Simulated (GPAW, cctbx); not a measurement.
# BaZrO₃: does the functional change the density? PBE, LDA, revPBE and r²SCAN

BaZrO₃ (space group Pm3̄m, No. 221), with a = 4.224 Å. The same cell was run with PBE, LDA, revPBE and r²SCAN in GPAW, and the bars show how far three structure factors of the conventional cell lie from those by PBE. The geometry is the one relaxed with PBE. Core electrons are frozen as in free atoms, for r²SCAN as in those by PBE.

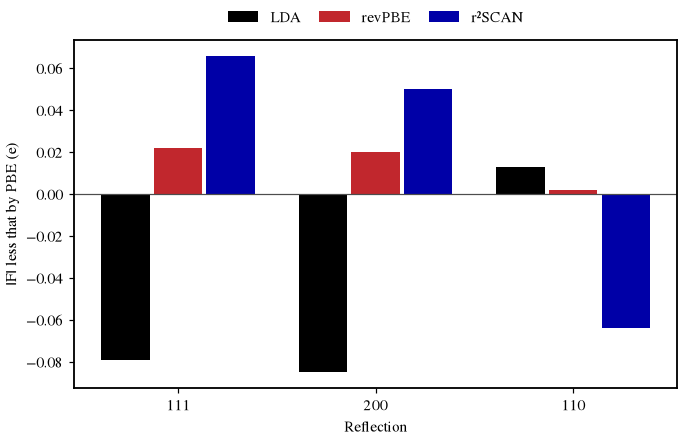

| functional | F(111) (e) | F(200) (e) | F(110) (e) |
| --- | --- | --- | --- |
| PBE | 30.675 | 87.602 | 73.052 |
| LDA | 30.596 | 87.517 | 73.065 |
| revPBE | 30.697 | 87.622 | 73.054 |
| r²SCAN | 30.741 | 87.652 | 72.988 |

The largest difference is −0.085 e, by LDA on 200. For comparison, bonding itself changes |F| of 200 by 0.645 e with PBE, so the choice of functional is a small correction to it.

Values given without a source come from calculations.

What the underlying runs cost (BaZrO3), on shared hosts:

| program | run | level | atoms | k-mesh | cutoff | hardware | runs | wall time |
| --- | --- | --- | --- | --- | --- | --- | --- | --- |
| GPAW | SCF and density | PBE | 5 | 5×5×5 | 550 eV | 4 MPI ranks of Arm Neoverse V2 | 1 | 7.1 s |
| GPAW | SCF and density | LDA | 5 | 5×5×5 | 550 eV | 4 MPI ranks of Arm Neoverse V2 | 1 | 6.7 s |
| GPAW | SCF and density | revPBE | 5 | 5×5×5 | 550 eV | 4 MPI ranks of Arm Neoverse V2 | 1 | 7.3 s |
| cctbx | structure factors | – | – | – | – | 1 thread of Arm Neoverse V2 | 2 | 0.24 to 0.25 s each |
| GPAW | SCF and density | r2SCAN | 5 | 5×5×5 | 550 eV | 4 MPI ranks of Arm Neoverse V2 | 1 | 33 s |

Each time is that of one step. Some steps read the files of earlier runs, which need not all be listed here.
